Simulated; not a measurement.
# Emission and its phonon sideband, S = 45.9

A model of a colour centre with displaced harmonic modes; the modes are chosen for illustration and stand for no material. The left panel shows four vibrations and how strongly an electronic transition excites each, the right one the spectrum that follows, at 4 K and 300 K. The transition without any vibration lies at 4.005 eV (dashed).

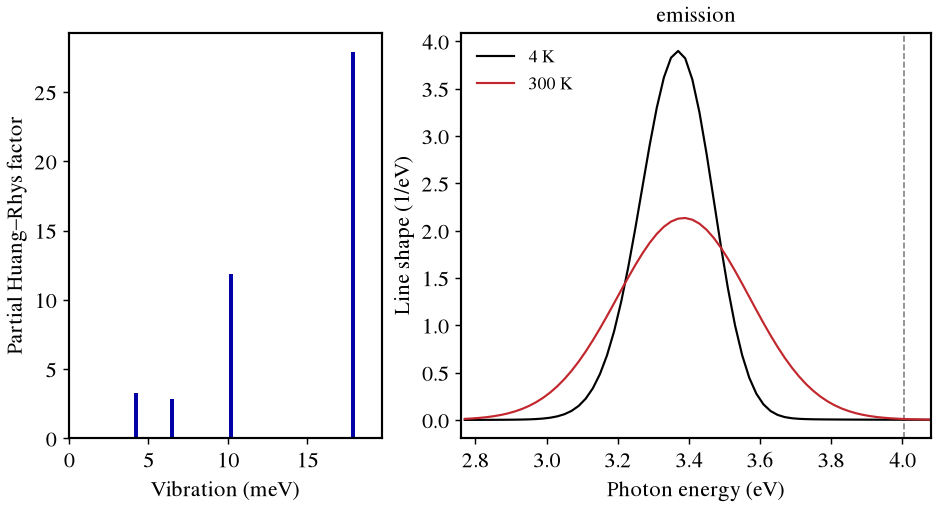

The Huang–Rhys factors add up to 45.91, the mean number of quanta that the transition leaves behind at low temperature. The mode at 17.9 meV carries the largest part of the relaxation energy, which is 0.65 eV in all. At absolute zero the zero-phonon line has a share exp(−45.91) = 1.2 × 10⁻²⁰ of the line shape, before the factor of the photon energy that emission and absorption add, so the spectrum is all sideband. From 4 K to 300 K the emission's width at half height goes from 220 to 420 meV.

Values given without a source come from calculations.

Run time: 2.4 s on 1 thread of Arm Neoverse N1, shared host (sum-sidebands (post-processing)).
